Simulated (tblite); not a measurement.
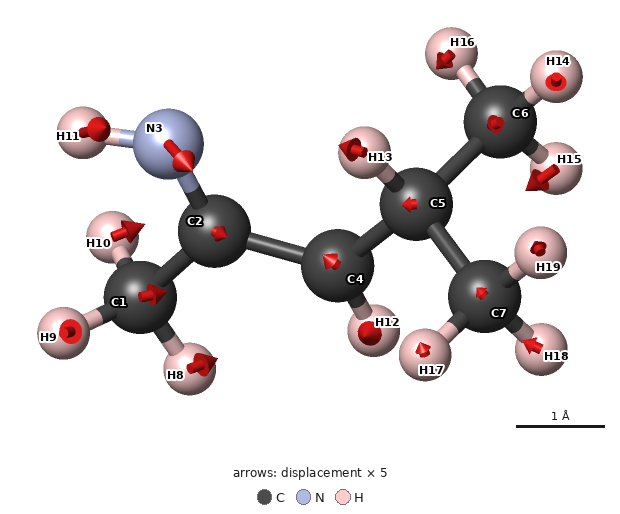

This is a relaxation of C$_{6}$H$_{12}$N (multiplicity 2). The starting structure is drawn; red arrows show the displacements, magnified 5 times. The two geometries are superimposed by the best rigid fit.

The picture is a ball-and-stick view, seen at a tilt.

These are results of GFN2-xTB geometry optimisation, gas phase (tblite), not measurements. 

Question: What happened in the run?

Answer: After 51 geometry steps the energy has fallen by 17.2 kJ/mol. The atom that moves furthest after the best rigid fit is H11 (0.16 Å). Largest moves by element: H 0.16 Å, N 0.13 Å, C 0.07 Å. Among the contacts that change: C2–C4 1.469 → 1.397 Å, C4–C5 1.505 → 1.482 Å, C6–H16 1.106 → 1.087 Å, C5–C6 1.523 → 1.538 Å. Among the angles between lasting bonds that change: N3–C2–C4 122.0° → 118.7°, C1–C2–N3 119.3° → 122.5°, C7–C5–H13 107.3° → 110.2°.

Cost: the GFN2-xTB geometry optimisation behind this (19 atoms in its input) took 0.25 s on one thread of Arm Neoverse V2, with a peak memory of 0.18 GiB. The host was shared, so the time is rough.
